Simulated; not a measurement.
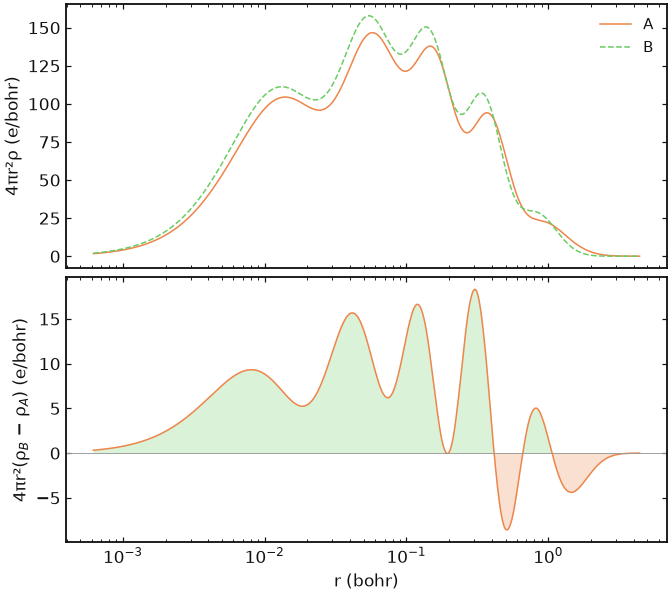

Two nuclei with the same 78 electrons, [Xe] 4f14 5d10, were computed: Rn⁸⁺; Tl³⁺. Method: non-relativistic Kohn-Sham, LDA (Slater exchange, VWN5 correlation), spin-polarised, spherical densities, point nucleus; computed with the in-house radial solver.

The plot shows both radial densities and the radial density of run B less that of run A; on the logarithmic r axis, areas aren't charges.

### Which run is A and which is B? Where does the charge move?

A is Tl³⁺; B is Rn⁸⁺. B holds 5.4 electrons more than A where the difference is positive (most at r = 0.30 bohr) and 5.4 electrons fewer where it is negative (most at r = 0.51 bohr), with no net change. The larger nuclear charge draws every shell in.

Timing: two timed runs behind this took 1.4 s of wall time each, on one thread (processor not recorded).
